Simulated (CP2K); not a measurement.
PtSe

The calculation's input:

```
&GLOBAL
  PROJECT ptse_scf
  RUN_TYPE ENERGY_FORCE
  PRINT_LEVEL LOW
&END GLOBAL
&FORCE_EVAL
  METHOD QS
  STRESS_TENSOR ANALYTICAL
  &DFT
    BASIS_SET_FILE_NAME BASIS_MOLOPT
    POTENTIAL_FILE_NAME GTH_POTENTIALS
    &MGRID
      CUTOFF 450
      REL_CUTOFF 60
      NGRIDS 4
    &END MGRID
    &QS
      METHOD GPW
      EPS_DEFAULT 1.0E-10
    &END QS
    &KPOINTS
      SCHEME MONKHORST-PACK 6 6 6
      GAMMA_CENTERED T
      SYMMETRY T
      SYMMETRY_BACKEND SPGLIB
    &END KPOINTS
    &SCF
      SCF_GUESS ATOMIC
      EPS_SCF 1.0E-6
      MAX_SCF 100
      ADDED_MOS 13
      CHOLESKY OFF
      EPS_EIGVAL 1.0E-7
      &DIAGONALIZATION ON
        ALGORITHM STANDARD
      &END DIAGONALIZATION
      &MIXING ON
        METHOD BROYDEN_MIXING
        ALPHA 0.4
        BETA 1.5
        NBUFFER 8
      &END MIXING
      &SMEAR ON
        METHOD FERMI_DIRAC
        ELECTRONIC_TEMPERATURE [K] 580.226
      &END SMEAR
    &END SCF
    &XC
      &XC_FUNCTIONAL
        &LDA_X
        &END LDA_X
        &LDA_C_PW
        &END LDA_C_PW
      &END XC_FUNCTIONAL
    &END XC
    &PRINT
      &KPOINTS ON
      &END KPOINTS
      &MULLIKEN ON
      &END MULLIKEN
      &MO ON
        ENERGIES T
        OCCUPATION_NUMBERS T
        &EACH
          QS_SCF 0
        &END EACH
        ADD_LAST NUMERIC
      &END MO
      &E_DENSITY_CUBE ON
        STRIDE 1
      &END E_DENSITY_CUBE
      &V_HARTREE_CUBE ON
        STRIDE 1
      &END V_HARTREE_CUBE
      &ELF_CUBE ON
        STRIDE 1
      &END ELF_CUBE
    &END PRINT
  &END DFT
  &SUBSYS
    &CELL
      A 4.2955990677 0.0000000000 0.0000000000
      B 2.1477995338 3.7200979171 0.0000000000
      C 2.1477995338 1.2400326390 3.5073419518
      PERIODIC XYZ
    &END CELL
    &COORD
      SCALED
      Pt  0.0000000000 0.0000000000 0.0000000000
      Se  0.2500000000 0.2500000000 0.2500000000
    &END COORD
    &KIND Pt
      BASIS_SET DZVP-MOLOPT-SR-GTH-q18
      POTENTIAL GTH-PADE-q18
    &END KIND
    &KIND Se
      BASIS_SET DZVP-MOLOPT-SR-GTH-q6
      POTENTIAL GTH-PADE-q6
    &END KIND
    &PRINT
      &ATOMIC_COORDINATES ON
      &END ATOMIC_COORDINATES
      &CELL ON
      &END CELL
    &END PRINT
  &END SUBSYS
  &PRINT
    &FORCES ON
    &END FORCES
    &STRESS_TENSOR ON
    &END STRESS_TENSOR
  &END PRINT
&END FORCE_EVAL
```

Run with:

```sh
OMP_NUM_THREADS=1 cp2k.psmp -i ptse_scf.inp -o ptse_scf.out
```

Below, planes, directions and counts refer to the conventional cell (a = 6.07 Å, b = 6.07 Å, c = 6.07 Å, α = 90.00°, β = 90.00°, γ = 90.00°).

Space group F-43m; a generated structure, not necessarily the stable one; built by placing these elements on a known structure type; computed pressure about −18 GPa in this cell.

These are results of CP2K, Kohn-Sham DFT of a periodic cell, LDA, GTH-PADE with SR-DZVP basis, not measurements.

In a pseudopotential calculation such maps are meaningful between the atoms, not at the nuclei.

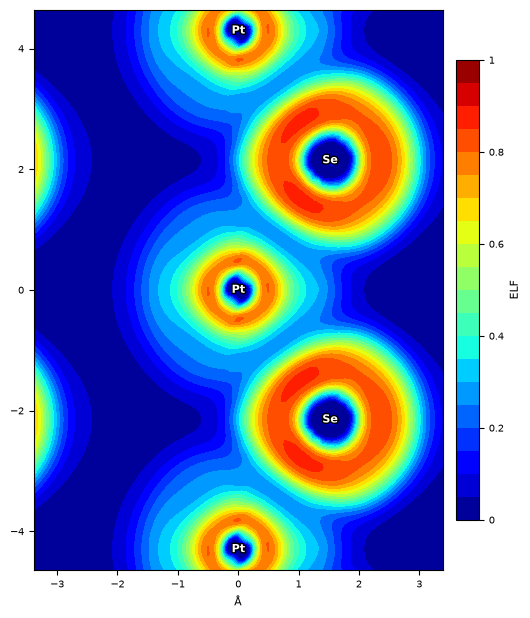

Figure 1. Electron localisation function on the (11̄0) plane of the conventional cell.

Q: Describe what can be read from this map.

A: The plane passes through Pt and Se nuclei. Pt–Se (2.63 Å): the ELF is about 0.40 at the midpoint and 0.25 at its lowest between the atoms. The features right at Pt lie inside the core regions, where the map follows smoothed inner orbitals and isn't to be read closely.

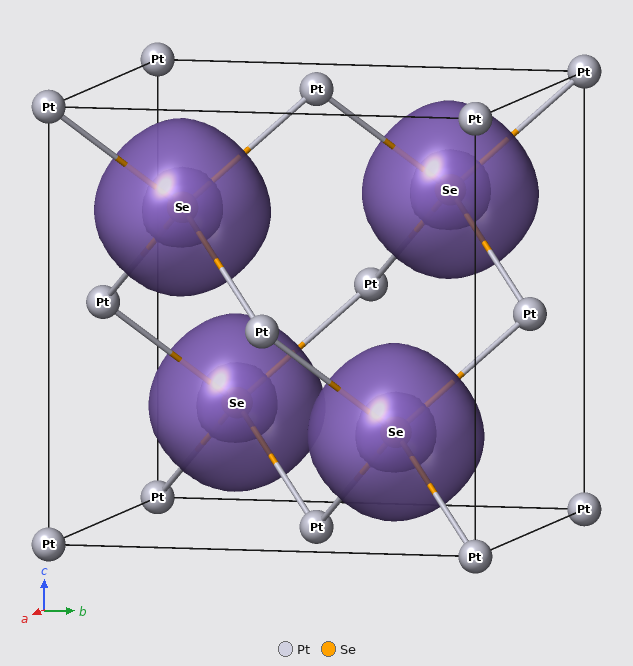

Figure 2. Isosurface of the ELF at 0.65 (purple), seen slightly off an axis. Core shells and regions of very low density are left out. Sticks mark near contacts.

Q: Where are the electrons localised?

A: At this value the surface marks out four regions wrapped around Se (the valence shell of each), counted in one cell of 8 atoms. Regions shared between cells count once.

Cost: the LDA single point behind this (2 atoms in its input) took 16 s of wall time on one thread of Arm Neoverse V1. The host was shared with other jobs.
